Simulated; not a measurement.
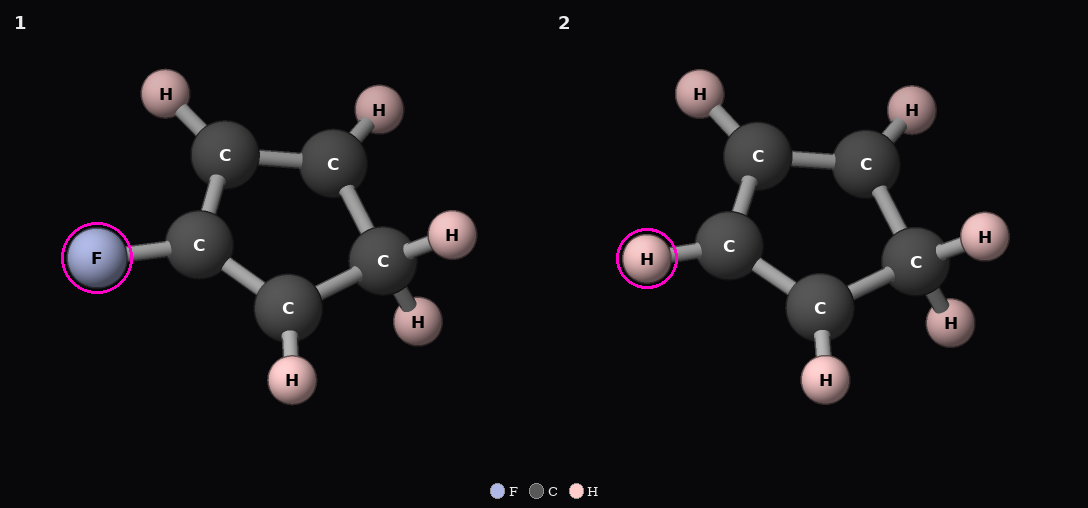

2 molecules with one skeleton, seen from the same side and at one scale; the atom that differs is circled. Each species is neutral and a spin singlet. Computed geometries: PBE0-D4/def2-TZVP optimisations, one conformation each. Properties computed with an electronic-structure code.

One atom differs, called X below: F in panel 1, H in panel 2. Their formulas are C5H5F (`FC1=CCC=C1`), C5H6 (`C1=CCC=C1`).

> In which is the length of X–C larger (PBE0-D4/def2-TZVP)?

In panel 1 (X = F).

> In which is the dipole moment larger (PBE-D4/def2-TZVPP)?

In panel 1 (X = F).

Give the values. With PBE0-D4/def2-TZVP: length of X–C (Å), smallest angle X–C–C (°), largest angle X–C–C (°). With PBE-D4/def2-TZVPP: dipole moment (D), HOMO energy (Kohn–Sham orbital) (eV), HOMO–LUMO gap (eV).

```tsv
quantity	1 (F)	2 (H)	2 − 1
length of X–C (Å)	1.330	1.082	−0.248
smallest angle X–C–C (°)	121.3	124.7	+3.4
largest angle X–C–C (°)	126.7	126.1	−0.6
dipole moment (D)	1.77	0.53	−1.24
HOMO energy (Kohn–Sham orbital) (eV)	−5.44	−5.34	+0.10
HOMO–LUMO gap (eV)	3.88	3.90	+0.02
```

Wall time of the runs with 11 atoms in the input: PBE-D4/def2-TZVPP single point (2 runs), 2.7 to 4.1 s each on 2 to 4 threads; PBE0-D4/def2-TZVP relaxation, 25 s on 2 threads. The processor wasn't recorded. This isn't a like-for-like benchmark. The program was a development build.
